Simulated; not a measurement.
**Geometry relaxation, with input and output: SbAuBr4 (part 1 of 3)**

- system: SbAuBr4 (6 atoms in the cell)
- method: DFT, PBEsol, plane waves, PAW, no spin polarisation

The structure was built on a prototype by a generator; it need not be a known phase. Figures and captions count atoms from 1; the log counts them from 0 in places.

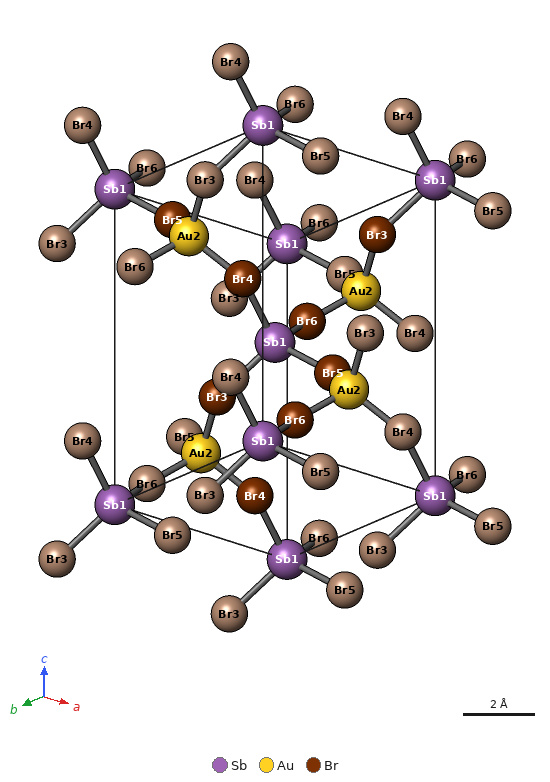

**Figure 1.** The input geometry (ball-and-stick view of the cell 2 times as large as that of the calculation, set on its symmetry axes, seen at an oblique angle; neighbours outside the cell are drawn fainter; atoms are numbered from 1 in the order of the input). An atom can appear more than once, as a periodic image.

**Key numbers**

| quantity | value |
| --- | --- |
| outcome | converged |
| space group (tolerance 0.01 Å) | I-4 (82) |
| electrons treated | 62 |
| free energy | −30362.3467 eV |
| Fermi energy | 4.880 eV |
| pressure | −0.01 GPa |
| final volume | 199.97 Å³ |
| largest force (length of the vector) at the end | 0.012 eV/Å |
| final cell | a = 7.093 Å, b = 7.093 Å, c = 7.093 Å, α = 130.79°, β = 130.79°, γ = 72.14° |
| hardware | 2 threads of Arm Neoverse V1, 24 GiB of memory available, shared host |
| wall time | 4.2 min (CPU time 8.3 min) |
| peak memory | 0.57 GiB |

**Remarks**

Spin–orbit coupling is left out, which matters for Au.

**The input**
```yaml
crystal:
  lattice:
    - [-3.24029373, 3.24029373, 4.84556809]
    - [3.24029373, -3.24029373, 4.84556809]
    - [3.24029373, 3.24029373, -4.84556809]
  atoms:
    - { symbol: Sb, position: [0.0, 0.0, 0.0] }
    - { symbol: Au, position: [0.25, 0.75, 0.5] }
    - { symbol: Br, position: [0.13875326, 0.7652747, 0.17309853] }
    - { symbol: Br, position: [0.03434527, 0.86124674, 0.62652144] }
    - { symbol: Br, position: [0.59217617, 0.96565473, 0.82690147] }
    - { symbol: Br, position: [0.2347253, 0.40782383, 0.37347856] }
kpoints:
  mp_grid: { grid: [6, 6, 6] }
hamiltonian:
  xc: pbesol
scf:
  occupations: { method: fermi_dirac, width: 0.03 }
relax:
  f_tol: 0.01
  cell: {}
  max_steps: 120
```

Launch command:
```bash
dft run input.yaml --threads 2 --pin off --max-ram 2211MiB --backend cpu --events-out ev --progress --plain --runs-dir out
```

**What the program printed**
```
Engine: dft, aarch64-unknown-linux-gnu
Pseudopotentials: kind: paw
Pseudopotential: Sb, paw, valence charge 15, recommended cutoff 420 eV (normal), Sb.paw
Pseudopotential: Au, paw, valence charge 19, recommended cutoff 420 eV (normal), Au.paw
Pseudopotential: Br, paw, valence charge 7, recommended cutoff 420 eV (normal), Br.paw
Functional definition: PBEsol
  exchange = pbesol_x
  correlation = pbesol_c
Crystal: 6 atoms, lattice volume = 203.504 Å³
Basis set: ecut = 420 eV, 3961 PW (Γ), exchange–correlation on 90×90×90 points (8 copies of the dense FFT grid, shifted against one another)
Bands: 38, of which v1, the nominal top of the filled ones, is band 31 counted from 1 (30 counted from 0)
Symmetry: 4 space group operations
Space group: I-4 (ITA 82), of the structure as read, at distance tolerance 5.9e-5 Å
k-points: 36 of 216 (time reversal used)
Non-local potential: Sb, projectors of the file, l = 0: 2, l = 1: 2, l = 2: 2, l = 3: 2
Non-local potential: Au, projectors of the file, l = 0: 3, l = 1: 2, l = 2: 2, l = 3: 1
Non-local potential: Br, projectors of the file, l = 0: 2, l = 1: 2, l = 2: 2
PAW form: soft (Blöchl's): semilocal exchange-correlation on the pseudo side does not see the compensation charge
PAW frozen core: Sb, regenerated for the run's functional, and the local potential with it (the file was generated under x = pbe(κ = 0.804, μ = 0.2195149727645171), c = pbe(β = 0.06672455060314922))
PAW frozen core: Au, regenerated for the run's functional, and the local potential with it (the file was generated under x = pbe(κ = 0.804, μ = 0.2195149727645171), c = pbe(β = 0.06672455060314922))
PAW frozen core: Br, regenerated for the run's functional, and the local potential with it (the file was generated under x = pbe(κ = 0.804, μ = 0.2195149727645171), c = pbe(β = 0.06672455060314922))
PAW one-centre angular grid: Sb, 590 points (default); XC on 64 Gauss nodes
PAW one-centre angular grid: Au, 590 points (default); XC on 64 Gauss nodes
PAW one-centre angular grid: Br, 110 points (default); XC on 64 Gauss nodes
Initial density: superposition of atomic densities (neutral atoms: chi_scale 0, normalization atom), corrected by the library's trained network
Initial wavefunctions: pseudopotential atomic-orbital guess
Functional: x = pbesol(κ = 0.804, μ = 0.12345679012345678), c = pbesol(β = 0.046)
SCF iter   1: F=—  HF=-30341.516837 eV  |F-HF|=—  |Δ(HF+E_count)|=         —  Δρ=7.81e-3  dr2=2.58e-1  ethr=1.77e-3  ⟨swp⟩=10.4  Hψ=7769  notcnv=0  defer=6
preconditioner: auto → Resta (q_TF=auto, 2.238 Å⁻¹)  ε∞=3.0  [insulator: Δε(μ)=0.136 eV  Ē_g=12.117 eV  σ=0.030 eV  W_gap=0.62  n_scr=34 (ndim 8)  ℏωp=17.3 eV  f_vac=0.331  D(μ)=0.28/eV (n_scr^D=0)  ε∞_Penn≈3.0  vacuum switching on, ρ_ref=1.1e-2 e/Å³]
SCF iter   2: F=—  HF=-30341.452444 eV  |F-HF|=—  |Δ(HF+E_count)|=   6.44e-2  Δρ=3.26e-3  dr2=1.63e-2  ethr=4.16e-4  ⟨swp⟩=3.0  Hψ=2609  notcnv=0  defer=56
SCF iter   3: F=—  HF=-30341.449220 eV  |F-HF|=—  |Δ(HF+E_count)|=   3.22e-3  Δρ=1.26e-3  dr2=3.08e-3  ethr=2.63e-5  ⟨swp⟩=2.0  Hψ=2588  notcnv=0  defer=56
SCF iter   4: F=—  HF=-30341.449459 eV  |F-HF|=—  |Δ(HF+E_count)|=   2.39e-4  Δρ=2.97e-4  dr2=1.77e-4  ethr=4.97e-6  ⟨swp⟩=2.0  Hψ=2168  notcnv=0  defer=56
SCF iter   5: F=—  HF=-30341.449559 eV  |F-HF|=—  |Δ(HF+E_count)|=   1.00e-4  Δρ=6.53e-5  dr2=9.68e-6  ethr=2.85e-7  ⟨swp⟩=2.2  Hψ=2425  notcnv=0  defer=56
SCF iter   6: F=—  HF=-30341.449520 eV  |F-HF|=—  |Δ(HF+E_count)|=   3.93e-5  Δρ=1.46e-5  dr2=6.97e-7  ethr=1.56e-8  ⟨swp⟩=2.8  Hψ=2584  notcnv=0  defer=56
SCF iter   7: F=-30341.449521 eV  HF=-30341.449521 eV  |F-HF|=8.42e-9  |Δ(HF+E_count)|=   7.51e-7  Δρ=3.67e-6  dr2=3.84e-8  ethr=1.61e-10  ⟨swp⟩=5.6  Hψ=5525  notcnv=0
SCF 1 converged in 7 iterations: F = -30341.449521 eV  dr2 = 3.84e-8
  greatest PAW one-centre occupation: 1.000 electrons in one spin orbital (limit 2), on the Au atom at site 1 (counted from 0), in its partial waves of l = 1
relax step   1: F+E_penalty+E_count = -30341.44952073 eV  Δ(F+E_penalty+E_count) = +0.000e0 eV  max|allowed force component| = 1.046e1 eV/Å  Δτ_max = 0.0000 Å  P = +60.994 GPa  Ω = 203.504 Å³  (7 SCF iters, dr2 threshold 1.00e-7 eV, accepted)
Crystal: 6 atoms, lattice volume = 225.904 Å³
Basis set: ecut = 420 eV, 4465 PW (Γ), exchange–correlation on 90×90×90 points (8 copies of the dense FFT grid, shifted against one another)
Initial density: handed on by an earlier stage of this run
Initial wavefunctions: those handed on with the density
iter 1 solved again at ethr=2.70e-3 eV; its pass at ethr=3.10e-3 eV (dr2=1.67e0 eV) is discarded
SCF iter   1: F=—  HF=-30354.312304 eV  |F-HF|=—  |Δ(HF+E_count)|=         —  Δρ=1.55e-2  dr2=1.69e0  ethr=2.70e-3  ⟨swp⟩=1.0  Hψ=9075  notcnv=0
preconditioner: auto → Resta (q_TF=auto, 2.199 Å⁻¹)  ε∞=3.0  [insulator: Δε(μ)=0.231 eV  Ē_g=11.488 eV  σ=0.030 eV  W_gap=0.95  n_scr=50 (ndim 8)  ℏωp=16.4 eV  f_vac=0.351  D(μ)=0.03/eV (n_scr^D=0)  ε∞_Penn≈3.0]
SCF iter   2: F=—  HF=-30353.884177 eV  |F-HF|=—  |Δ(HF+E_count)|=   4.28e-1  Δρ=7.45e-3  dr2=9.21e-2  ethr=2.70e-3  ⟨swp⟩=3.3  Hψ=2517  notcnv=0
SCF iter   3: F=—  HF=-30353.862632 eV  |F-HF|=—  |Δ(HF+E_count)|=   2.15e-2  Δρ=2.86e-3  dr2=2.00e-2  ethr=1.49e-4  ⟨swp⟩=2.0  Hψ=2957  notcnv=0  defer=67
SCF iter   4: F=—  HF=-30353.862145 eV  |F-HF|=—  |Δ(HF+E_count)|=   4.86e-4  Δρ=6.64e-4  dr2=1.28e-3  ethr=3.22e-5  ⟨swp⟩=2.3  Hψ=2618  notcnv=0  defer=67
SCF iter   5: F=—  HF=-30353.862964 eV  |F-HF|=—  |Δ(HF+E_count)|=   8.19e-4  Δρ=1.98e-4  dr2=1.22e-4  ethr=2.06e-6  ⟨swp⟩=2.0  Hψ=2011  notcnv=0  defer=67
SCF iter   6: F=—  HF=-30353.863056 eV  |F-HF|=—  |Δ(HF+E_count)|=   9.20e-5  Δρ=5.60e-5  dr2=1.38e-5  ethr=1.97e-7  ⟨swp⟩=2.0  Hψ=1949  notcnv=0  defer=67
SCF iter   7: F=—  HF=-30353.863078 eV  |F-HF|=—  |Δ(HF+E_count)|=   2.11e-5  Δρ=1.20e-5  dr2=9.87e-7  ethr=2.22e-8  ⟨swp⟩=2.0  Hψ=1946  notcnv=0  defer=67
SCF iter   8: F=-30353.863080 eV  HF=-30353.863080 eV  |F-HF|=1.66e-7  |Δ(HF+E_count)|=   2.29e-6  Δρ=5.37e-6  dr2=1.23e-7  ethr=9.68e-10  ⟨swp⟩=5.0  Hψ=5272  notcnv=0
SCF 2 converged in 8 iterations: F = -30353.863080 eV  dr2 = 1.23e-7
[... from here on the iterations of each SCF are left out, up to the last one ...]
relax step   2: F+E_penalty+E_count = -30353.86307998 eV  Δ(F+E_penalty+E_count) = -1.241e1 eV  max|allowed force component| = 4.722e0 eV/Å  Δτ_max = 0.1949 Å  P = +29.329 GPa  Ω = 225.904 Å³  energy of the carried Pulay correction = -5.475e-3 eV  (8 SCF iters, dr2 threshold 6.00e-7 eV, accepted)
Crystal: 6 atoms, lattice volume = 253.154 Å³
Basis set: ecut = 420 eV, 4925 PW (Γ), exchange–correlation on 90×90×90 points (8 copies of the dense FFT grid, shifted against one another)
preconditioner: auto → Resta (q_TF=auto, 2.158 Å⁻¹)  ε∞=3.2  [insulator: Δε(μ)=1.189 eV  Ē_g=10.420 eV  σ=0.030 eV  W_gap=1.00  n_scr=50 (ndim 8)  ℏωp=15.5 eV  f_vac=0.354  D(μ)=0.00/eV (n_scr^D=0)  ε∞_Penn≈3.2]
SCF 3 converged in 7 iterations: F = -30359.876674 eV  dr2 = 4.74e-7
relax step   3: F+E_penalty+E_count = -30359.87667372 eV  Δ(F+E_penalty+E_count) = -6.014e0 eV  max|allowed force component| = 2.414e0 eV/Å  Δτ_max = 0.1950 Å  P = +11.410 GPa  Ω = 253.154 Å³  energy of the carried Pulay correction = -1.142e-2 eV  (7 SCF iters, dr2 threshold 6.00e-7 eV, accepted)
Crystal: 6 atoms, lattice volume = 261.748 Å³
Basis set: ecut = 420 eV, 5093 PW (Γ), exchange–correlation on 90×90×90 points (8 copies of the dense FFT grid, shifted against one another)
preconditioner: auto → Resta (q_TF=auto, 2.146 Å⁻¹)  ε∞=3.5  [insulator: Δε(μ)=1.632 eV  Ē_g=9.724 eV  σ=0.030 eV  W_gap=1.00  n_scr=58 (ndim 8)  ℏωp=15.2 eV  f_vac=0.322  D(μ)=0.00/eV (n_scr^D=0)  ε∞_Penn≈3.5]
SCF 4 converged in 7 iterations: F = -30361.712540 eV  dr2 = 2.98e-7
relax step   4: F+E_penalty+E_count = -30361.71253966 eV  Δ(F+E_penalty+E_count) = -1.836e0 eV  max|allowed force component| = 1.018e0 eV/Å  Δτ_max = 0.1945 Å  P = +3.985 GPa  Ω = 261.748 Å³  energy of the carried Pulay correction = -1.315e-2 eV  (7 SCF iters, dr2 threshold 6.00e-7 eV, accepted)
Crystal: 6 atoms, lattice volume = 258.697 Å³
Basis set: ecut = 420 eV, 5029 PW (Γ), exchange–correlation on 90×90×90 points (8 copies of the dense FFT grid, shifted against one another)
preconditioner: auto → Resta (q_TF=auto, 2.150 Å⁻¹)  ε∞=3.8  [insulator: Δε(μ)=1.596 eV  Ē_g=9.205 eV  σ=0.030 eV  W_gap=1.00  n_scr=50 (ndim 8)  ℏωp=15.3 eV  f_vac=0.275  D(μ)=0.00/eV (n_scr^D=0)  ε∞_Penn≈3.8]
SCF 5 converged in 7 iterations: F = -30362.162094 eV  dr2 = 2.16e-7
relax step   5: F+E_penalty+E_count = -30362.16209440 eV  Δ(F+E_penalty+E_count) = -4.496e-1 eV  max|allowed force component| = 3.753e-1 eV/Å  Δτ_max = 0.1933 Å  P = +0.184 GPa  Ω = 258.697 Å³  energy of the carried Pulay correction = -1.254e-2 eV  (7 SCF iters, dr2 threshold 6.00e-7 eV, accepted)
Crystal: 6 atoms, lattice volume = 254.254 Å³
Basis set: ecut = 420 eV, 4981 PW (Γ), exchange–correlation on 90×90×90 points (8 copies of the dense FFT grid, shifted against one another)
preconditioner: auto → Resta (q_TF=auto, 2.156 Å⁻¹)  ε∞=3.9  [insulator: Δε(μ)=1.490 eV  Ē_g=9.044 eV  σ=0.030 eV  W_gap=1.00  n_scr=50 (ndim 8)  ℏωp=15.4 eV  f_vac=0.249  D(μ)=0.00/eV (n_scr^D=0)  ε∞_Penn≈3.9]
SCF 6 converged in 7 iterations: F = -30362.204587 eV  dr2 = 2.10e-7
relax step   6: F+E_penalty+E_count = -30362.20458687 eV  Δ(F+E_penalty+E_count) = -4.249e-2 eV  max|allowed force component| = 2.734e-1 eV/Å  Δτ_max = 0.1461 Å  P = -0.487 GPa  Ω = 254.254 Å³  energy of the carried Pulay correction = -1.164e-2 eV  (7 SCF iters, dr2 threshold 6.00e-7 eV, accepted)
Crystal: 6 atoms, lattice volume = 248.761 Å³
Basis set: ecut = 420 eV, 4853 PW (Γ), exchange–correlation on 90×90×90 points (8 copies of the dense FFT grid, shifted against one another)
preconditioner: auto → Resta (q_TF=auto, 2.164 Å⁻¹)  ε∞=4.0  [insulator: Δε(μ)=1.519 eV  Ē_g=9.018 eV  σ=0.030 eV  W_gap=1.00  n_scr=50 (ndim 8)  ℏωp=15.6 eV  f_vac=0.234  D(μ)=0.00/eV (n_scr^D=0)  ε∞_Penn≈4.0]
SCF 7 converged in 7 iterations: F = -30362.226451 eV  dr2 = 6.38e-8
relax step   7: F+E_penalty+E_count = -30362.22645124 eV  Δ(F+E_penalty+E_count) = -2.186e-2 eV  max|allowed force component| = 1.733e-1 eV/Å  Δτ_max = 0.0792 Å  P = -0.563 GPa  Ω = 248.761 Å³  energy of the carried Pulay correction = -1.051e-2 eV  (7 SCF iters, dr2 threshold 6.00e-7 eV, accepted)
Crystal: 6 atoms, lattice volume = 238.700 Å³
Basis set: ecut = 420 eV, 4677 PW (Γ), exchange–correlation on 90×90×90 points (8 copies of the dense FFT grid, shifted against one another)
preconditioner: auto → Resta (q_TF=auto, 2.179 Å⁻¹)  ε∞=4.1  [insulator: Δε(μ)=1.681 eV  Ē_g=9.105 eV  σ=0.030 eV  W_gap=1.00  n_scr=50 (ndim 8)  ℏωp=15.9 eV  f_vac=0.211  D(μ)=0.00/eV (n_scr^D=0)  ε∞_Penn≈4.1]
SCF 8 converged in 7 iterations: F = -30362.255327 eV  dr2 = 5.17e-8
relax step   8: F+E_penalty+E_count = -30362.25532659 eV  Δ(F+E_penalty+E_count) = -2.888e-2 eV  max|allowed force component| = 6.905e-2 eV/Å  Δτ_max = 0.0637 Å  P = +0.123 GPa  Ω = 238.700 Å³  energy of the carried Pulay correction = -8.355e-3 eV  (7 SCF iters, dr2 threshold 6.00e-7 eV, accepted)
Crystal: 6 atoms, lattice volume = 235.061 Å³
Basis set: ecut = 420 eV, 4577 PW (Γ), exchange–correlation on 90×90×90 points (8 copies of the dense FFT grid, shifted against one another)
preconditioner: auto → Resta (q_TF=auto, 2.185 Å⁻¹)  ε∞=4.1  [insulator: Δε(μ)=1.756 eV  Ē_g=9.102 eV  σ=0.030 eV  W_gap=1.00  n_scr=50 (ndim 8)  ℏωp=16.1 eV  f_vac=0.199  D(μ)=0.00/eV (n_scr^D=0)  ε∞_Penn≈4.1]
SCF 9 converged in 6 iterations: F = -30362.268836 eV  dr2 = 6.00e-8
relax step   9: F+E_penalty+E_count = -30362.26883612 eV  Δ(F+E_penalty+E_count) = -1.351e-2 eV  max|allowed force component| = 2.740e-2 eV/Å  Δτ_max = 0.0579 Å  P = -0.058 GPa  Ω = 235.061 Å³  energy of the carried Pulay correction = -7.553e-3 eV  (6 SCF iters, dr2 threshold 2.98e-7 eV, accepted)
Crystal: 6 atoms, lattice volume = 220.181 Å³
Basis set: ecut = 420 eV, 4305 PW (Γ), exchange–correlation on 90×90×90 points (8 copies of the dense FFT grid, shifted against one another)
preconditioner: auto → Resta (q_TF=auto, 2.209 Å⁻¹)  ε∞=4.3  [insulator: Δε(μ)=1.884 eV  Ē_g=9.112 eV  σ=0.030 eV  W_gap=1.00  n_scr=34 (ndim 8)  ℏωp=16.6 eV  f_vac=0.140  D(μ)=0.00/eV (n_scr^D=0)  ε∞_Penn≈4.3]
SCF 10 converged in 8 iterations: F = -30362.301215 eV  dr2 = 4.16e-9
relax step  10: F+E_penalty+E_count = -30362.30121517 eV  Δ(F+E_penalty+E_count) = -3.238e-2 eV  max|allowed force component| = 7.212e-2 eV/Å  Δτ_max = 0.1477 Å  P = -0.140 GPa  Ω = 220.181 Å³  energy of the carried Pulay correction = -4.131e-3 eV  (8 SCF iters, dr2 threshold 4.69e-8 eV, accepted)
```
